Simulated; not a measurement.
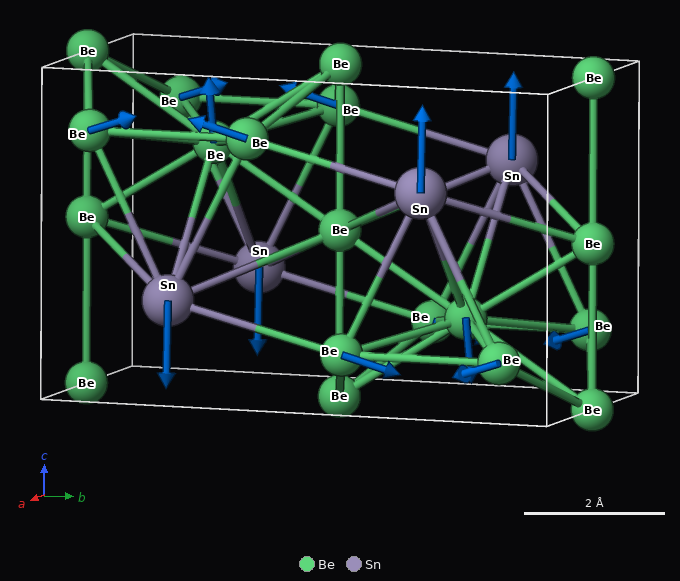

A relaxation of solid Be5Sn (a generated structure, set up in P2_1/m) (coarse preliminary run). The starting structure is drawn; blue arrows show the displacements (the part carried along by the change of the cell is left out), 50 times their true length.

A ball-and-stick model of the cell of the calculation, seen slightly off an axis.

The calculation used an electronic-structure code, DFT PBE, scalar-relativistic, plane waves, PAW. (plane-wave cutoff 420 eV; k-point mesh 6 × 2 × 4; occupations gaussian; smearing width 0.1 eV; no spin polarisation; cell and atoms relaxed; force threshold 0.04 eV/Å; at most 70 steps)

Q: What did the optimiser do to the structure, and how much energy did it gain?

A: The largest moves relative to the cell, 0.026 Å, are those of Sn atoms. By element the largest moves are Sn 0.026 Å, Be 0.020 Å. The drawn cell changes at constant volume: a 3.666 → 3.675 Å (+0.3 %), b 7.776 → 7.727 Å (−0.6 %), c 4.807 → 4.825 Å (+0.4 %), β 90.6° → 90.3°. Some distances before and after: Be–Sn 2.741 → 2.792 Å, Be–Be 2.419 → 2.370 Å, Be–Sn 2.764 → 2.799 Å, Be–Sn 2.692 → 2.661 Å. The space group, which depends on the tolerance, stays P2_1/m (No. 11). Over 2 accepted moves (3 points after the start) the energy falls by 1.1 meV per atom. Largest force component: 0.16 eV/Å at the start, 0.015 eV/Å at the end. Pressure: −0.03 GPa at the start and 0.02 GPa at the end. At 1 point the geometry stayed and the basis and grid were re-selected for the new cell (energy shift of less than 0.05 meV per atom at most each time).

Limits of the set-up: the k-point mesh may be coarse for a cell with partly filled bands.

Timing: the PBE cell relaxation behind this (12 atoms in its input) needed 40 s of wall time on one thread of Arm Neoverse V1, with a peak memory of 0.43 GiB. Launch command: `dft run input.yaml --threads 1 --pin off --max-ram 2048MiB --backend cpu --events-out ev --progress --plain --runs-dir out`. The host was shared, so the time is rough. The program was a development build.
